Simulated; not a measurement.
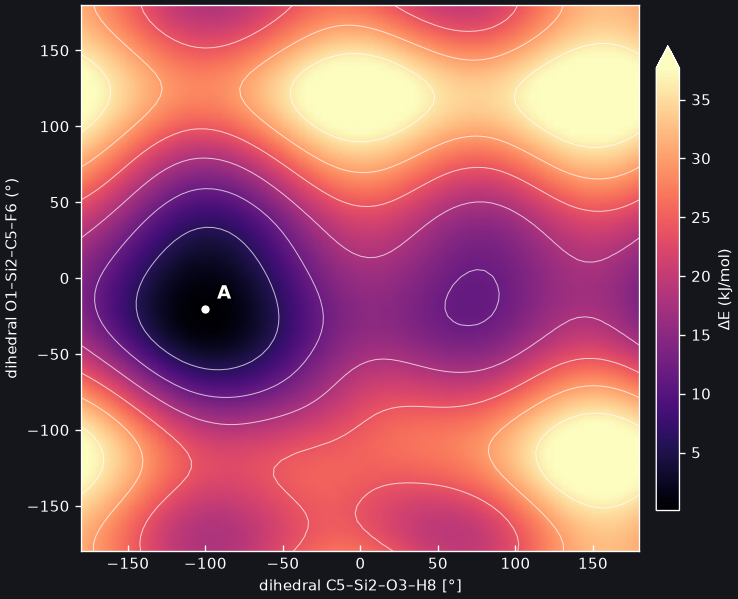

CH₅FO₃Si, SMILES O[Si](O)(O)CF. Coordinates scanned: (1) dihedral C5–Si2–O3–H8; (2) dihedral O1–Si2–C5–F6. Nothing is relaxed (all other coordinates rigid). The scan uses a 15 × 15 grid. Points are written as (first, second). All energies are given in kJ/mol relative to the relaxed molecule at the same level. Method: RKS B3LYP-D4/def2-SVP.

In the figure: a smooth colour map with a few white contour lines, one colour for all values above the top of the scale, the point A. Between grid points the surface is interpolated.

What is the easiest way out of the well at A, and how high is the barrier?

The easiest path leads from the well at about (−100°, −20°) to the well at about (75°, −15°), about 11 kJ/mol higher. Its highest point lies about 15 kJ/mol above the bottom of the first well on the interpolated surface, at about (10°, −25°). Seen from the upper well the barrier is about 3.8 kJ/mol. The start is the relaxed structure and all else is held, so a fully relaxed path at this level can only be lower.

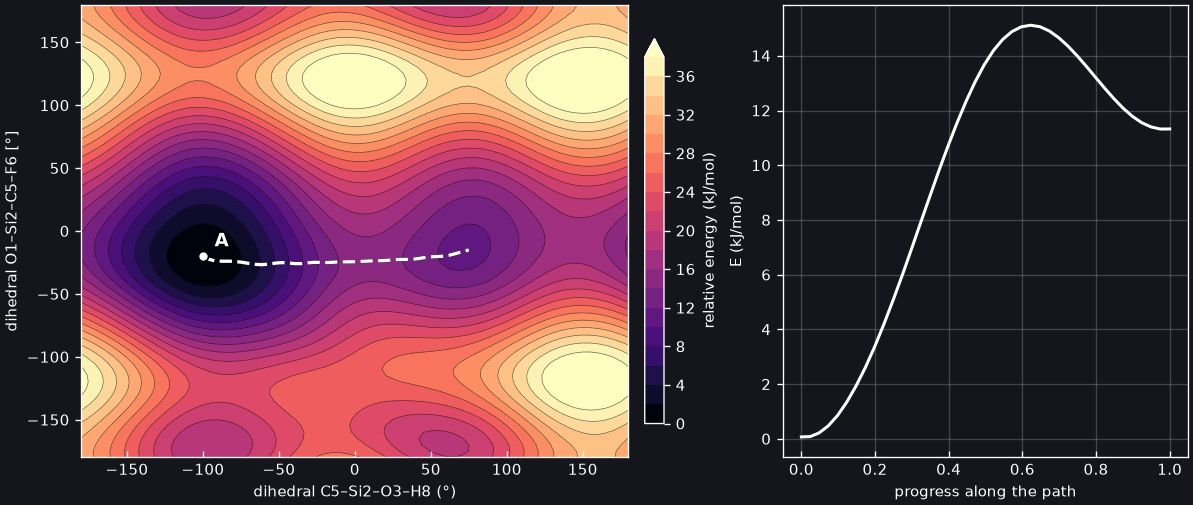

The picture shows filled contours, a line along the lowest path, one colour for all values above the top of the scale, the energy along the path at the right. Between grid points the surface is interpolated.

Cost: the run behind this (11 atoms in its input) took 30 min on one thread of Intel Xeon Platinum 8259CL (Skylake/Cascade Lake). The command was `dft run input.yaml --threads 1 --pin off --max-ram 2560MiB --backend cpu --events-out ev --progress --plain --runs-dir out`. The host was shared, and the program was a development build.
